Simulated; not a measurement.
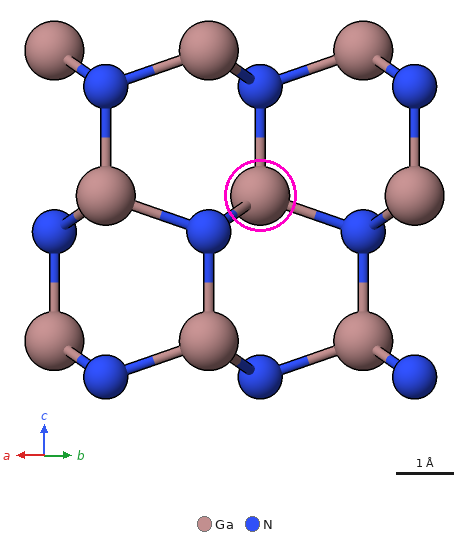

Perfect GaN. A ball-and-stick model of the atoms within 4.6 Å of one point, in a slice 4.2 Å thick across the line of sight, seen along [110].

All numbers below come from DFT, PBEsol, PAW, plane waves. (plane-wave cutoff 420 eV; k-point mesh 1 × 1 × 1; mesh shifted by (0.25, 0.25, 0.25); no spin polarisation) Fermi-Dirac smearing of 0.01 eV. A uniform background neutralises the charged cell. The axes drawn are those of the host's conventional cell.

A gallium atom is replaced by beryllium at the ringed place, in charge state −1. The supercell has 288 sites, and the atoms are relaxed at the host's cell.

### How do the neighbours respond?

In the host the Ga atom has 4 N at 1.94 to 1.95 Å; the Be atom ends with 4 N at 1.82 Å. Of the host's atoms, a nitrogen atom moves furthest from its site, by 0.13 Å.

The relaxed defect, seen from the same direction:

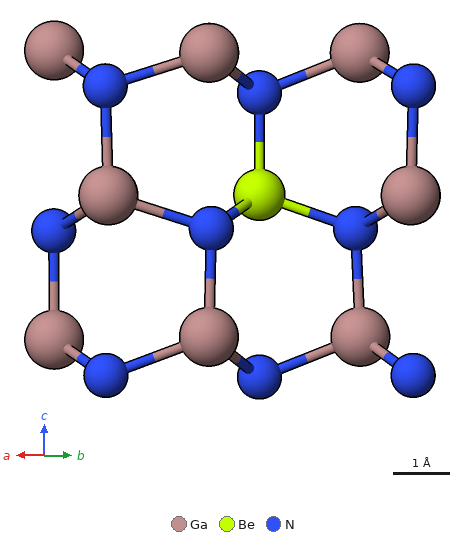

Limits of the set-up: the cell is charged, on a uniform background, and energies carry no finite-size correction.

Timing: the PBEsol relaxation behind this (288 atoms in its input) took 23 s of wall time on one NVIDIA GB200 GPU, with 8 threads of Arm Neoverse V2. Command: `dft run in.yaml --threads 8 --pin off --max-ram 118750MiB --runs-dir r --events-out ev --progress --plain --backend cuda --devices 0, --max-vram 170GiB`. The machine was shared, and the program was a development build.
